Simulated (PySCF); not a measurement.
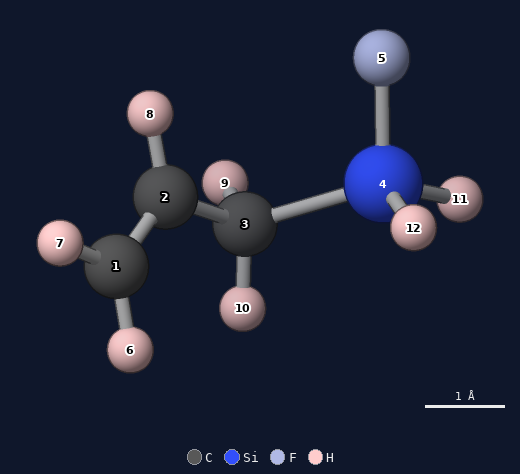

The input geometry (ball-and-stick view, seen at a tilt; atoms are numbered from 1 in the order of the input). Bond lengths as drawn: C–C 1.32 to 1.49 Å, C–H 1.08 to 1.09 Å, C–Si 1.90 Å, F–Si 1.61 Å and H–Si 1.45 to 1.46 Å.

# NMR shielding calculation of C₃H₇FSi

System: C₃H₇FSi.
Method: GIAO PBE0/pcSseg-1 NMR shielding, non-relativistic, gas phase (PySCF 2.14.0).

The geometry comes from this level: GFN2-xTB, NEB image 8 of 0 to 8. It belongs to a series of runs on one base structure; here: NEB image 8 of 0 to 8. Figures and captions count atoms from 1; the log counts them from 0 in places.

The program's output
```
coarse grid: 10312 points
cycle   1  E = -507.3945783730  dE =  3.332e-01  |g| = 6.071e-01  |ddm| = 2.991e+00
cycle   2  E = -507.3393452505  dE =  5.523e-02  |g| = 8.688e-01  |ddm| = 1.111e+00
cycle   3  E = -507.4643110969  dE = -1.250e-01  |g| = 7.205e-02  |ddm| = 6.709e-01
cycle   4  E = -507.4652526080  dE = -9.415e-04  |g| = 2.496e-02  |ddm| = 7.274e-02
cycle   5  E = -507.4653956856  dE = -1.431e-04  |g| = 3.830e-03  |ddm| = 2.316e-02
cycle   6  E = -507.4653980450  dE = -2.359e-06  |g| = 2.155e-03  |ddm| = 4.719e-03
final grid: 94760 points
cycle   7  E = -507.4999337192  dE = -1.826e-05  |g| = 7.193e-03  |ddm| = 1.749e-02
cycle   8  E = -507.4999203547  dE =  1.336e-05  |g| = 1.012e-02  |ddm| = 1.410e-02
cycle   9  E = -507.4999469807  dE = -2.663e-05  |g| = 1.421e-03  |ddm| = 8.541e-03
cycle  10  E = -507.4999474839  dE = -5.032e-07  |g| = 1.499e-04  |ddm| = 1.126e-03
cycle  11  E = -507.4999474891  dE = -5.235e-09  |g| = 3.401e-05  |ddm| = 1.543e-04
cycle  12  E = -507.4999474893  dE = -2.224e-10  |g| = 1.097e-05  |ddm| = 3.780e-05
```

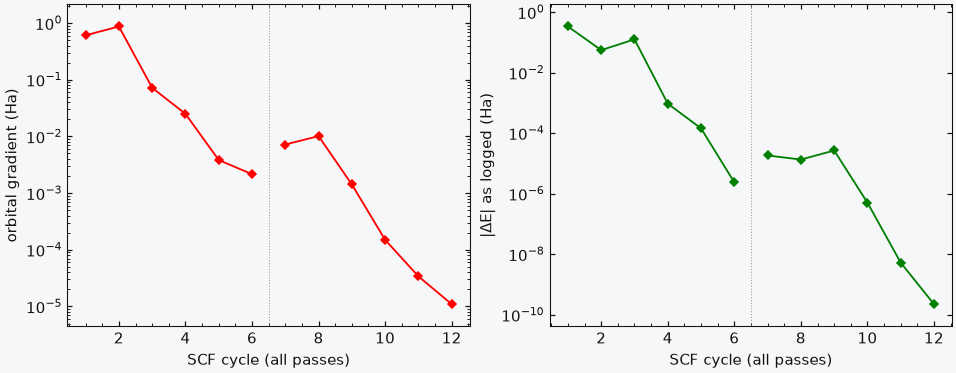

Convergence of the self-consistent field: orbital gradient and size of the energy change against the SCF cycle. The dotted line marks the change from a coarse to the final integration grid. The first 6 cycles use a coarse grid, the final grid takes over at cycle 7, and the field converges after 12 cycles in all.

```
converged SCF energy = -507.4999474893

GIAO shielding tensors (ppm)
atom      isotropic    diamagn.    paramagn.     s11        s22        s33       span
  0 C       65.344     254.364    -189.020    -46.398     86.216    156.214    202.612
  1 C       45.252     256.965    -211.713    -79.010     49.440    165.326    244.336
  2 C      158.319     254.120     -95.801    143.380    155.280    176.296     32.916
  3 Si     338.370     877.392    -539.023    287.607    335.749    391.753    104.146
  4 F      400.465     469.553     -69.088    371.018    397.671    432.706     61.688
  5 H       26.324      31.727      -5.403     22.945     25.859     30.169      7.224
  6 H       26.352      29.731      -3.379     23.391     25.486     30.179      6.788
  7 H       25.333      32.118      -6.785     23.379     24.116     28.503      5.124
  8 H       29.455      30.830      -1.375     26.246     27.652     34.468      8.222
  9 H       30.236      32.250      -2.014     26.582     29.519     34.607      8.025
 10 H       26.395      28.285      -1.889     23.034     24.871     31.281      8.246
 11 H       26.674      29.158      -2.484     23.387     25.514     31.120      7.733
```

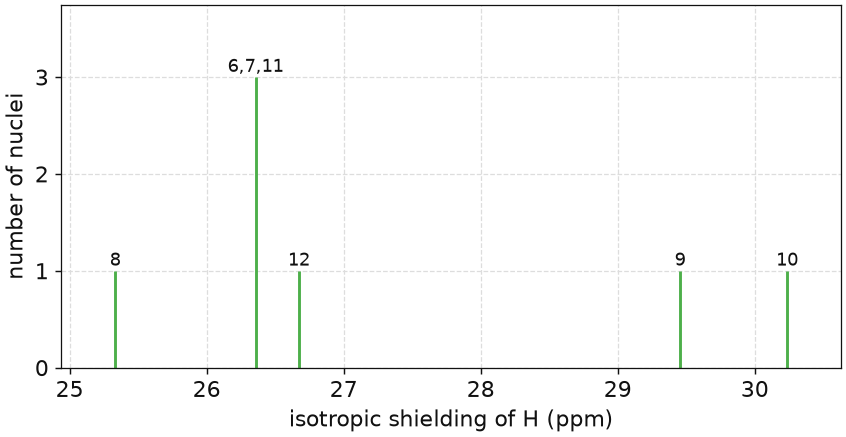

Isotropic shieldings of the hydrogen nuclei in this fixed geometry, labelled by atom number; shielding grows to the right, so chemical shift grows to the left. The least shielded is H8 (25.3 ppm), the most shielded H10 (30.2 ppm).

This output came from the following input.

Input file
```
{"job": {"kind": "nmr", "xc": "PBE0", "basis": "pcSseg-1", "pop": false}, "charge": 0, "multiplicity": 1}
C      2.048200     0.157700    -0.095600
C      0.940000    -0.288500     0.467500
C     -0.273600    -0.725200    -0.281400
Si    -1.700200     0.521500    -0.082900
F     -2.034400     0.616400     1.491500
H      2.153300     0.217300    -1.167300
H      2.897600     0.472900     0.486000
H      0.858500    -0.336100     1.545700
H     -0.600100    -1.695600     0.099900
H     -0.032400    -0.851000    -1.337300
H     -2.932600     0.036800    -0.687700
H     -1.323000     1.873200    -0.464600
```

The first line tells a small driver script what to run in PySCF; the rest is the geometry in Å.

Launched with:
```bash
OMP_NUM_THREADS=1 python <driver script> task.json out
```

Results in brief

| quantity | value |
| --- | --- |
| outcome | converged |
| total energy | −507.499947 hartree |
| HOMO | −7.35 eV |
| LUMO | −0.10 eV |
| dipole moment | 1.74 D |
| isotropic shielding, C | 45.3 to 158.3 ppm |
| isotropic shielding, Si | 338.4 ppm |
| isotropic shielding, F | 400.5 ppm |
| isotropic shielding, H | 25.3 to 30.2 ppm |
| hardware | 1 CPU thread, shared host |
| wall time | 19 s |
| peak memory | 0.63 GiB |

Hardware used: one thread of Intel Xeon at 2.5 GHz. The machine was shared with other jobs.
